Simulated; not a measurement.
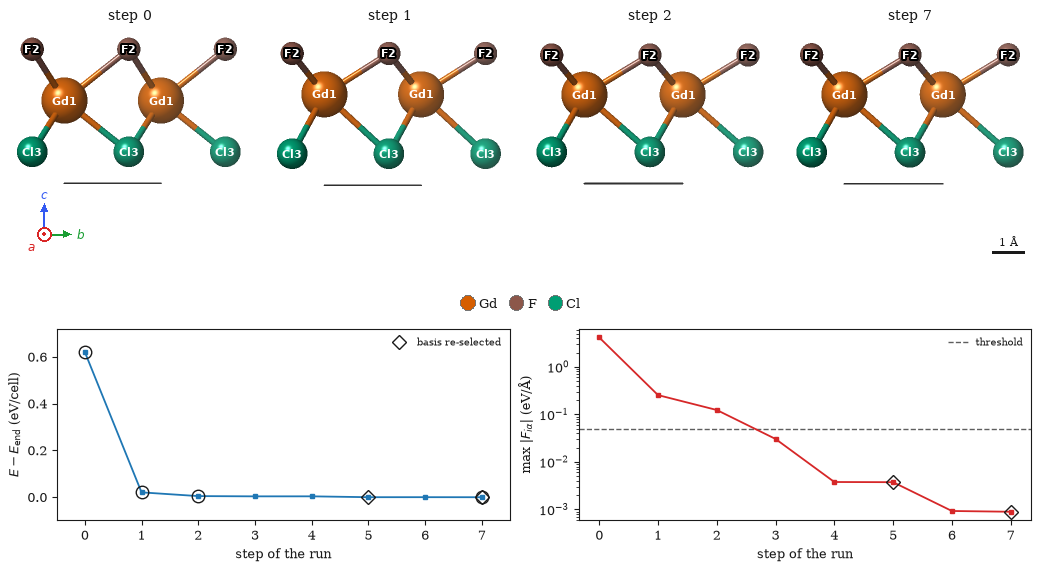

Frames of a relaxation of a slab of composition GdClF (coarse preliminary run), marked on the history of the run. The picture is a ball-and-stick view of the cell of the calculation, outlined in the plane, without the vacuum, seen along the a axis.

These are results of an electronic-structure code, DFT PBE+U+D3(BJ), scalar-relativistic, plane waves, PAW, not measurements. Settings: plane-wave cutoff 420 eV; k-point mesh 6 × 6 × 1; occupations gaussian; smearing width 0.1 eV; U Gd 6.0 eV; collinear spin; cell and atoms relaxed; force threshold 0.05 eV/Å; at most 80 steps.

Question: What happens along the run?

Answer: Gd1 moves most relative to the cell and the layer's centre: 0.19 Å along the normal (+c). Largest moves by element: Gd 0.19 Å, F 0.17 Å, Cl 0.02 Å. In the plane the drawn cell goes a 3.527 → 3.593 Å (+1.9 %), b 3.527 → 3.593 Å (+1.9 %). Among the contacts that change: Gd1–F2 2.604 → 2.426 Å, Gd1–Cl3 2.604 → 2.764 Å, Gd1–Gd1 3.527 → 3.593 Å. Among the angles between lasting bonds that change: Gd1–F2–Gd1 85.3° → 95.5°, F2–Gd1–F2 85.3° → 95.5°, F2–Gd1–Cl3 77.1° → 72.6°. Over 5 accepted moves (7 points after the start) the energy falls by 0.621 eV per cell of the calculation. Largest force component: 4.1 eV/Å at the start, 0.00089 eV/Å at the end. At 2 points the geometry stayed and the basis and grid were re-selected for the new cell (energy shift of 3.7 meV per cell of the calculation at most each time). Cost: 32 s on 4 threads of Arm Neoverse V1, with other jobs on the host, peak memory 0.76 GiB. From step 0 to 1: Gd1 moves most (0.19 Å), energy −0.600 eV per cell of the calculation. From step 1 to 2: Cl3 moves most (0.06 Å), energy −16.0 meV per cell of the calculation. From step 2 to 7: energy −4.8 meV per cell of the calculation.
